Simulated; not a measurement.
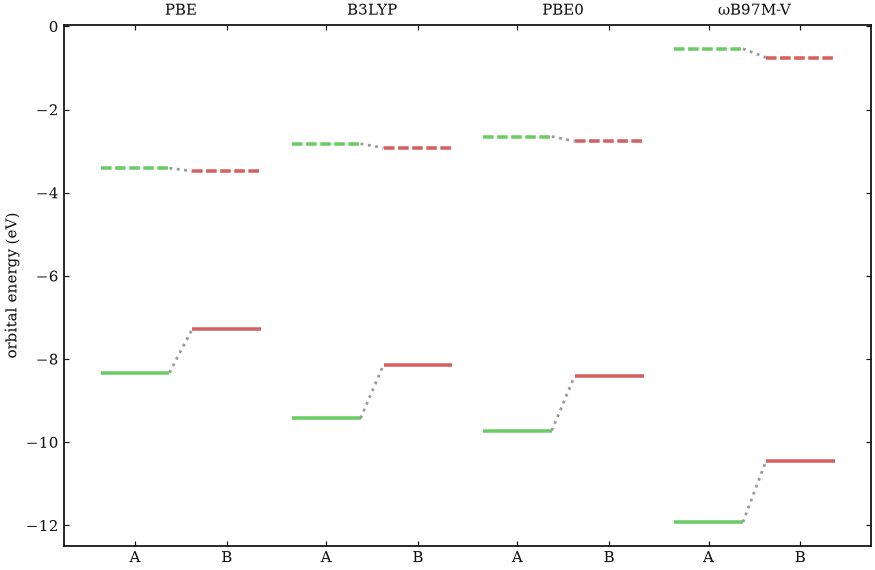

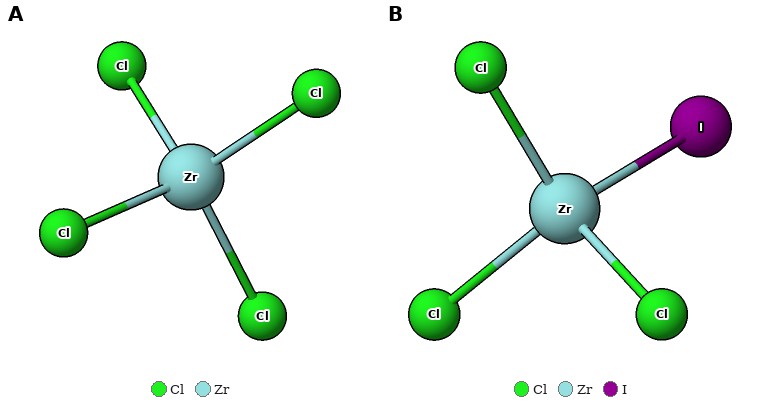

One change: A, ZrCl₄ (SMILES [Cl][Zr]([Cl])([Cl])[Cl]), becomes B, ZrICl₃ (SMILES [Cl][Zr]([Cl])([Cl])[I]). Cl on Zr is replaced by I. HOMO (solid) and LUMO (dashed) computed in def2-TZVPP at PBE0-D4/def2-TZVP geometries, both minima by their frequencies, gas phase.

Q: What does the change do to HOMO and LUMO?

A: PBE: the HOMO rises by 1.06 eV, the LUMO falls by 0.07 eV, and the separation goes from 4.92 to 3.79 eV. B3LYP: the HOMO rises by 1.29 eV, the LUMO falls by 0.10 eV, and the separation goes from 6.60 to 5.21 eV. PBE0: the HOMO rises by 1.32 eV, the LUMO falls by 0.11 eV, and the separation goes from 7.07 to 5.64 eV. ωB97M-V: the HOMO rises by 1.47 eV, the LUMO falls by 0.21 eV, and the separation goes from 11.38 to 9.71 eV.

Q: Do the functionals agree on the effect?

A: They agree on the direction for both levels; the HOMO shift lies between 1.06 and 1.47 eV and the LUMO shift between −0.21 and −0.07 eV, while the separations themselves differ by up to 6.5 eV between functionals.

Caveats: core potentials past krypton; spin-orbit coupling is left out, and with I it can shift these values.
